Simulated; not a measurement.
# B chain started as a strip of triangles: period, moment and channels by functional, part 3 of 3

Wanted: the relaxed geometry and the open channels of the B chain started as a strip of triangles, by several methods.

DFT PBE, plane waves, PAW; relaxation of a chain's period (the session's first sound run).

So far, conductance of the lead as this run defines it (G₀): 2.00 in steps 3, 5 and 7.

**9. The perfect wire, level r2SCAN, cutoff 500 eV**

This step: DFT r2SCAN, plane waves, PAW; channels and complex bands of a perfect chain.

The channels are counted again under r2SCAN, at the period that it gave. Its window is narrower, to save time.

input.yaml

```yaml
crystal:
  lattice:
    - [9.0, 0.0, 0.0]
    - [0.0, 7.5, 0.0]
    - [0.0, 0.0, 1.6026538944]
  atoms:
    - { symbol: B, position: [0.417399906, 0.5, 0.0] }
    - { symbol: B, position: [0.582600094, 0.5, 0.5] }
kpoints:
  mp_grid: { grid: [1, 1, 50] }
  band_path: { path: ["Γ", Z], npoints: 60 }
scf:
  occupations: { method: fermi_dirac, width: 0.05 }
hamiltonian:
  xc: r2scan
output:
  transmission:
    e_range: [-0.7, 0.7]
    de: 0.035
    kmesh: [1, 1]
    reduced_basis: true
    leads: [[0, 0]]
  dos: { projected: true, e_range: [-6, 4] }
```

Run with:

```
$ dft run input.yaml --threads 4 --pin off --max-ram 8192MiB --backend cpu --events-out ev --progress --plain --runs-dir out
```

Numbers of over 12 decimals in the logs are rounded to 6 here.

The program printed:

```text
[...]
Crystal: 2 atoms, lattice volume = 108.179 Å³
Basis set: ecut = 500 eV, 2687 PW (Γ), exchange–correlation on 288×240×48 points (64 copies of the dense FFT grid, shifted against one another)
Bands: 7, of which v1, the nominal top of the filled ones, is band 3 counted from 1 (2 counted from 0)
Symmetry: 8 space group operations
[...]
k-points: 26 of 50
[...]
Fermi energy:    -3.314996 eV
[...]
--- Band table (eV; the first three rows and the last of 26) ---
[...]
--- Transmission ---
  basis      : 711 plane waves across, 3 finite elements along
  points     : 1, standing for a mesh of 1 x 1
[...]
crystal 0  : B2, at the sites [0, 0], period 1.6027 Å: whole cells are its period
[...]
filled         : 20.9 meV over the level at which it is neutral
    channels       : 2.000000e0 a spin
[...]
[key lines of the parts left out:]
SCF converged after 6 iterations
Free energy (F): -311.752891 eV
```

Elapsed: 13 s, on 4 threads of Arm Neoverse V1, shared host; peak memory 0.67 GiB.

At the computed energy nearest the Fermi level there are 2 channels a spin, and the thermal average gives 2.00 G₀.

**10. Comparing the runs**

Times are for 4 threads of Arm Neoverse V1, shared host. Results by setting:

| no. | level | conductance of the lead as this run defines it (G₀) | time | memory (GiB) |
| --- | --- | --- | --- | --- |
| 1 | PBE | 2.000 | 13 s | 0.43 |
| 2 | LDA | 2.000 | 12 s | 0.43 |
| 3 | PBEsol | 2.000 | 11 s | 0.41 |
| 4 | r2SCAN | 2.000 | 13 s | 0.67 |

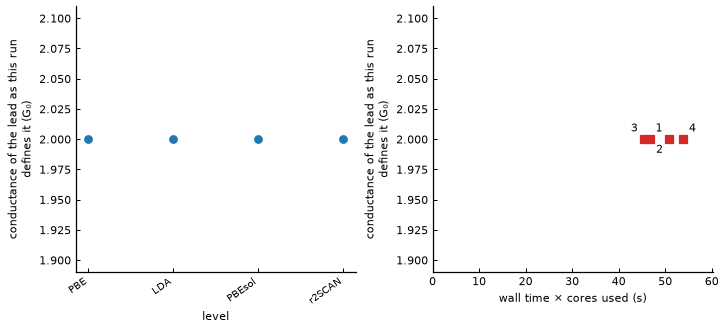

The series as plots; the last panel sets the first result against cost, with the runs numbered as in the table.

**11. Relaxation of atoms and period, cutoff 1034.03 eV**

This step: DFT PBE, plane waves, norm-conserving; relaxation of a chain's period.

The same functional on other atomic datasets tests how far the result hangs on the treatment of the cores. Against the first PBE run of this kind, the cutoff is 1034.03 eV against 420.

input.yaml

```yaml
crystal:
  lattice:
    - [9.0, 0.0, 0.0]
    - [0.0, 7.5, 0.0]
    - [0.0, 0.0, 1.64388]
  atoms:
    - { symbol: B, position: [0.421973333, 0.5, 0.0], spin: 0.3 }
    - { symbol: B, position: [0.578026667, 0.5, 0.5], spin: 0.3 }
magnetization:
  spin_polarized: true
kpoints:
  mp_grid: { grid: [1, 1, 49] }
scf:
  occupations: { method: fermi_dirac, width: 0.05 }
hamiltonian:
  xc: pbe
  pseudopotentials: { kind: nc, accuracy: standard }
relax:
  cell: { fix: [a, b, alpha, beta, gamma] }
  max_steps: 60
```

The program printed:

```text
[...]
Crystal: 2 atoms, lattice volume = 110.962 Å³
Basis set: ecut = 1034.032677 eV, 8397 PW (Γ), exchange–correlation on 192×160×36 points (8 copies of the dense FFT grid, shifted against one another)
Bands: 8, of which v1, the nominal top of the filled ones, is band 3 counted from 1 (2 counted from 0)
Symmetry: 8 space group operations
[...]
-0.000000       0.000000      -0.021502
  P = ⅓ Tr σ = -0.0141 GPa (-0.141 kbar)
--- Relaxed structure (4 steps of the walk, 4 accepted, 1 SCFs on fresh bases) ---
[...]
cell:  # Å, volume = 108.5514 Å³
    - [9.0, 0.0, 0.0]
    - [0.0, 7.5, 0.0]
    - [0.0, 0.0, 1.608169]
  atoms:
    - { symbol: B, position: [0.417178, 0.500000, 0.0] }
    - { symbol: B, position: [0.582822, 0.500000, 0.5] }
[key lines of the parts left out:]
SCF converged after 5 iterations
Magnetization: -0.0000 μB (3.0000 up, 3.0000 down)
Free energy (F): -158.734984 eV
Fermi energy:    -3.373124 eV
```

Elapsed: 17 s, on 4 threads; peak memory 0.62 GiB.

The cell's length comes to 1.608 Å, -0.0 % against the first run, with no moment.

**12. Relaxing the period**

This step: DFT PBE, plane waves, PAW; relaxation of a chain's period.

No moment formed, so a run without spin should agree; this checks it and saves time.

input.yaml, the sections that differ from step 11:

```yaml
crystal:
  lattice:
    - [9.0, 0.0, 0.0]
    - [0.0, 7.5, 0.0]
    - [0.0, 0.0, 1.64388]
  atoms:
    - { symbol: B, position: [0.421973333, 0.5, 0.0] }
    - { symbol: B, position: [0.578026667, 0.5, 0.5] }
hamiltonian:
  xc: pbe
# kpoints, scf, relax: as in step 11
# magnetization: removed
```

The program printed:

```text
[...]
Crystal: 2 atoms, lattice volume = 110.962 Å³
Basis set: ecut = 420 eV, 2187 PW (Γ), exchange–correlation on 128×108×24 points (8 copies of the dense FFT grid, shifted against one another)
Bands: 7, of which v1, the nominal top of the filled ones, is band 3 counted from 1 (2 counted from 0)
Symmetry: 8 space group operations
[...]
k-points: 25 of 49
[...]
-0.059694       0.000000       0.000000
        0.000000       0.036633       0.000000
        0.000000       0.000000      -0.026503
  P = ⅓ Tr σ = -0.0165 GPa (-0.165 kbar)
--- Relaxed structure (4 steps of the walk, 4 accepted, 1 SCFs on fresh bases) ---
[...]
cell:  # Å, volume = 108.6026 Å³
    - [9.0, 0.0, 0.0]
    - [0.0, 7.5, 0.0]
    - [0.0, 0.0, 1.608927]
  atoms:
    - { symbol: B, position: [0.417167, 0.5, 0.0] }
    - { symbol: B, position: [0.582833, 0.5, 0.5] }
[key lines of the parts left out:]
SCF converged after 4 iterations
Free energy (F): -310.514925 eV
Fermi energy:    -3.366828 eV
```

It took 2.2 s on 4 threads; peak memory 0.33 GiB; 7.7 s of CPU time.

The cell's length comes to 1.609 Å, +0.0 % against the first run, with spin left out.

**13. The series together**

Times are for 4 threads of Arm Neoverse V1, shared host. The runs compared:

| no. | level | cell length along the wire (Å) | time | memory (GiB) |
| --- | --- | --- | --- | --- |
| 1 | PBE | 1.609 | 5.6 s | 0.35 |
| 2 | LDA | 1.598 | 6.2 s | 0.33 |
| 3 | PBEsol | 1.608 | 5.6 s | 0.35 |
| 4 | r2SCAN | 1.603 | 20 s | 0.61 |
| 5 | PBE, NC files | 1.608 | 17 s | 0.62 |
| 6 | PBE, no spin | 1.609 | 2.2 s | 0.33 |

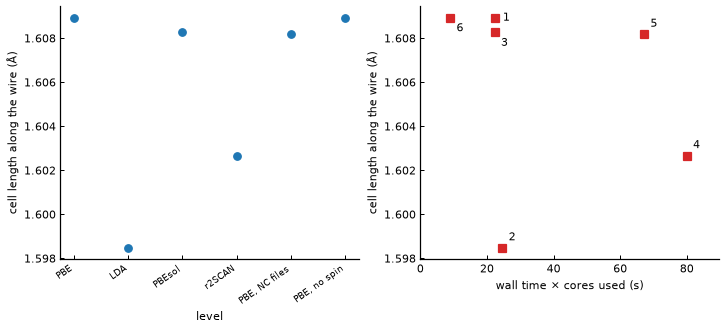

The series as plots; the last panel sets the first result against cost, with the runs numbered as in the table.

**14. With spin-orbit coupling**

This step: DFT PBE, plane waves, fully relativistic PAW; channels of a perfect chain with spin-orbit coupling.

Spin-orbit coupling mixes the spins and splits bands that cross or touch without it, so it can open or close channels. Fully relativistic datasets take the place of the scalar ones. The window is narrow, since spinor matrices are twice as large.

input.yaml

```yaml
crystal:
  lattice:
    - [9.0, 0.0, 0.0]
    - [0.0, 7.5, 0.0]
    - [0.0, 0.0, 1.6089242594]
  atoms:
    - { symbol: B, position: [0.417167245, 0.5, 0.0] }
    - { symbol: B, position: [0.582832755, 0.5, 0.5] }
kpoints:
  mp_grid: { grid: [1, 1, 50] }
  band_path: { path: ["Γ", Z], npoints: 60 }
scf:
  occupations: { method: fermi_dirac, width: 0.05 }
hamiltonian:
  xc: pbe
  pseudopotentials: { kind: paw_fr }
output:
  transmission:
    e_range: [-0.42, 0.42]
    de: 0.035
    kmesh: [1, 1]
    reduced_basis: false
    leads: [[0, 0]]
magnetization:
  noncollinear: true
  spin_orbit: true
```

The program printed:

```text
[...]
non-collinear run that drives no moment, with spin-orbit: no starting moment large enough to seed its density (crystal.atoms[].spin), no starting occupations that ask for one, no magnetisation constraint and no magnetic field, so the semilocal B_xc is pinned to zero
Crystal: 2 atoms, lattice volume = 108.602 Å³
Basis set: ecut = 420 eV, 2143 PW (Γ)
Bands: 14, of which v1, the nominal top of the filled ones, is band 6 counted from 1 (5 counted from 0)
Symmetry: 8 space group operations + 8 with time reversal
[...]
k-points: 26 of 50
Projection manifold: j_resolved (fully-relativistic pseudo-atomic orbitals)
[...]
SCF iter   1: F=—  HF=-312.200811 eV  |F-HF|=—  |Δ(HF+E_count)|=         —  Δρ=4.59e-2  dr2=3.72e0  dr2_m=0.00e0 (ungated)  ethr=3.10e-3  |M|=0.00e0 ∫|m|=0.00e0 μB  |m|>n=0.0e0 m-floor=0.0e0 τ_xc=0.0e0  β_m=0.30  ⟨swp⟩=8.7  Hψ=1587  notcnv=0  defer=16
[...]
SCF iter   7: F=-310.516747 eV  HF=-310.516747 eV  |F-HF|=2.27e-9  |Δ(HF+E_count)|=   9.39e-8  Δρ=2.79e-6  dr2=9.04e-9  dr2_m=0.00e0 (ungated)  ethr=1.38e-9  |M|=0.00e0 ∫|m|=0.00e0 μB  |m|>n=0.0e0 m-floor=0.0e0 τ_xc=0.0e0  ⟨swp⟩=1.2  Hψ=491  notcnv=0
SCF 1 converged in 7 iterations: F = -310.516747 eV  dr2 = 9.04e-9
[...]
transmission: 2 of 2 steps passed
SCF converged after 7 iterations
Magnetization: |M| = 0.0000 μB,  M = (+0.0000, +0.0000, +0.0000) μB
Absolute magnetization: 0.0000 μB (∫|m|)
  site 0: m = (+0.0000, +0.0000, +0.0000) μB, |m| = 0.0000 μB  (R = 0.66 Å)
  site 1: m = (+0.0000, +0.0000, +0.0000) μB, |m| = 0.0000 μB  (R = 0.66 Å)
Free energy (F): -310.516747 eV
[...]
Internal energy: -310.515611 eV  (E = F + TS)
E sigma→0 (E₀):  -310.516179 eV
Entropy (-TS):   -0.001136 eV (-0.568 meV/atom)
Fermi energy:    -3.298199 eV
[...]
--- Band table (eV; the first three rows and the last of 26) ---
  k-point 0: bands = [... 2 lower, -9.4044, -9.4044, -7.4586, -7.4586, -6.0952, -6.0952, -1.8769, -1.8769, ... 4 higher]
  k-point 1: bands = [... 2 lower, -9.3903, -9.3903, -7.4363, -7.4363, -6.0734, -6.0734, -1.8551, -1.8551, ... 4 higher]
  k-point 2: bands = [... 2 lower, -9.3482, -9.3482, -7.3692, -7.3692, -6.0080, -6.0080, -1.7894, -1.7894, ... 4 higher]
  k-point 25: bands = [... 2 lower, -8.4696, -8.4696, 4.4535, 4.4535, 4.4535, 4.4535, 5.2435, 5.2435, ... 4 higher]
--- Transmission ---
  basis      : 595 plane waves across, 2 finite elements along
  points     : 1, standing for a mesh of 1 x 1
[...]
crystal 0  : B2, at the sites [0, 0], period 1.6089 Å: whole cells are its period
[...]
filled         : 18.9 meV over the level at which it is neutral
    channels       : 4.000000e0 of both spins
[...]
```

It took 6.1 min on 4 threads; peak memory 4.2 GiB.

Numbers from this step:

```yaml
energy_at_zero_smearing: -310.5162 eV
channels_at_the_energy_nearest_the_fermi_level_both_spins: 4
```

The open channels of the lead, both spins stays at 4 for energy from -0.42 to 0.42 eV.

The slowest values at each energy, most degenerate partners merged, listed up to 1.5 1/Å. Im kz of the slowest decaying states against energy, zero at the Fermi level:

| energy (eV) | decay 1 (Å⁻¹) | decay 2 (Å⁻¹) | decay 3 (Å⁻¹) | decay 4 (Å⁻¹) |
| --- | --- | --- | --- | --- |
| -0.420 | 0.519 | 0.714 | 1.13 | 1.24 |
| -0.350 | 0.521 | 0.700 | 1.12 | 1.23 |
| -0.280 | 0.524 | 0.686 | 1.11 | 1.22 |
| -0.175 | 0.527 | 0.665 | 1.10 | 1.21 |
| -0.105 | 0.530 | 0.650 | 1.09 | 1.20 |
| -0.035 | 0.532 | 0.635 | 1.08 | 1.20 |
| 0.000 | 0.533 | 0.627 | 1.07 | 1.19 |
| 0.035 | 0.534 | 0.620 | 1.07 | 1.19 |
| 0.105 | 0.536 | 0.604 | 1.06 | 1.18 |
| 0.175 | 0.537 | 0.588 | 1.05 | 1.17 |
| 0.280 | 0.540 | 0.562 | 1.04 | 1.16 |
| 0.350 | 0.541 | 0.545 | 1.03 | 1.15 |
| 0.420 | 0.527 | 0.542 | 1.02 | 1.15 |

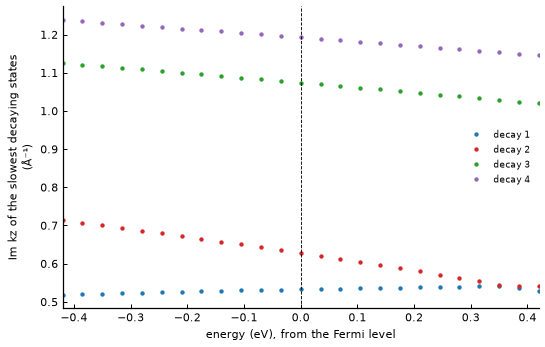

Im kz of the slowest decaying states, plotted against energy.

The electronic bands at the labelled points (eV, zero at the Fermi level):

| point | band 3 | band 4 | band 5 | band 6 | band 7 | band 8 | band 9 | band 10 |
| --- | --- | --- | --- | --- | --- | --- | --- | --- |
| Γ | -6.11 | -6.11 | -4.16 | -4.16 | -2.80 | -2.80 | 1.42 | 1.42 |
| Z | -5.17 | -5.17 | 7.75 | 7.75 | 7.75 | 7.75 | 8.54 | 8.54 |

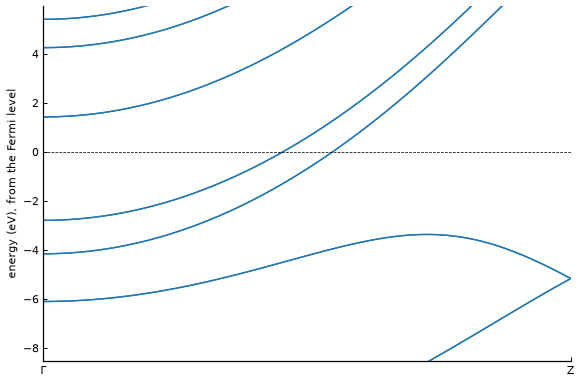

Electronic bands along the path.

At the computed energy nearest the Fermi level there are 4 spinor channels, and the thermal average gives 2.00 G₀.

**15. A repeat with changed settings**

This step: DFT PBE, plane waves, PAW; channels and complex bands of a perfect chain; changed: output.transmission.e_range = [1, -1], scf.max_iter = 75.

The input of the run on the perfect lead (PBE) is made doubtful on purpose. The ELF is not written this time.

input.yaml, the sections that differ from step 14:

```yaml
scf:
  occupations: { method: fermi_dirac, width: 0.05 }
  max_iter: 75
hamiltonian:
  xc: pbe
output:
  transmission:
    e_range: [1, -1]
    de: 0.035
    kmesh: [1, 1]
    reduced_basis: true
    leads: [[0, 0]]
  dos: { projected: true, e_range: [-6, 4] }
  write_potential: true
  write_density: true
  volumetric_format: npy
# crystal, kpoints: as in step 14
# magnetization: removed
```

The program printed:

```text
Error: invalid value for `output.transmission.e_range`: [1, -1] eV must be finite with min < max
```

The job ended after 0.03 s (4 threads; peak memory 0.06 GiB).

The input was rejected at the start.

The program's message: “Error: invalid value for `output.transmission.e_range`: [1, -1] eV must be finite with min < max”

The change that led to it: output.transmission.e_range = [1, -1].

**16. A repeat with changed settings**

This step: DFT PBE, plane waves, PAW; channels and complex bands of a perfect chain; changed: output.transmission.leads = [[0, 1], [1, 1]], scf.max_iter = 60.

The input of the run on the perfect lead (PBE) is made doubtful on purpose. The ELF is not written this time.

input.yaml, the sections that differ from step 15:

```yaml
scf:
  occupations: { method: fermi_dirac, width: 0.05 }
  max_iter: 60
output:
  transmission:
    e_range: [-2, 2]
    de: 0.035
    kmesh: [1, 1]
    reduced_basis: true
    leads: [[0, 1], [1, 1]]
  dos: { projected: true, e_range: [-6, 4] }
  write_potential: true
  write_density: true
  volumetric_format: npy
# crystal, kpoints, hamiltonian: as in step 15
```

The program printed:

```text
Error: inconsistent input (output.transmission.leads, crystal): the cell holds no crystal of the step of the lead [0, 1]: under three periods repeat by it, and the next like atoms stand elsewhere in their layer. Name a step by which the layers repeat.
List the leads and leave barriers out. Name each by two sites of one ion a step apart, counted from 0. A search, which can't tell a lead from a barrier or a film with its gap, finds:
  [0, 0]  B2, period 1.6089 Å from a height of 1.21 Å
```

Run time: 0.04 s. Hardware: 4 threads; peak memory 0.09 GiB.

The program refused the input before any cycle.

The program's message: “Error: inconsistent input (output.transmission.leads, crystal): the cell holds no crystal of the step of the lead [0, 1]: under three periods repeat by it, and the next like atoms stand elsewhere in t …”

The change that led to it: output.transmission.leads = [[0, 1], [1, 1]].

**17. Outcome**

- cell length, PBE: 1.609 Å
- cell length, LDA: 1.598 Å
- cell length, PBEsol: 1.608 Å
- cell length, r2SCAN: 1.603 Å
- cell length, PBE, NC files: 1.608 Å
- cell length, PBE, no spin: 1.609 Å
- conductance, PBE: 2.00 G₀
- conductance, LDA: 2.00 G₀
- conductance, PBEsol: 2.00 G₀
- conductance, r2SCAN: 2.00 G₀
- conductance, with spin-orbit coupling: 2.00 G₀

**Reading.** Under PBE the cell's length is 1.61 Å, no moment survives, and it is a metal with 2 channels a spin next to the Fermi level, 2.00 G₀ at 300 K. The cell's length spans 0.7 % over the functionals, shortest under LDA and longest under PBE. A perfect wire passes every open channel, so the conductance counts half a G₀ for each forward-moving state at the Fermi level, spin by spin. At the relaxed period it forms two rows 1.49 Å apart, with 1.69 Å between atoms of unlike rows and 1.61 Å along a row: a strip of triangles. Transport is coherent and elastic here: the atoms are frozen, so scattering by vibrations plays no part.

[Logs are printed without paths, hosts, clocks, repeated set-up lines and the standing remarks that a program may print on its own settings, such as how far it seeks lower states.]

[Hosts, paths, dates, database ids (printed as entryN), source tags and the programs' standing remarks are cut or masked in the printed files.]
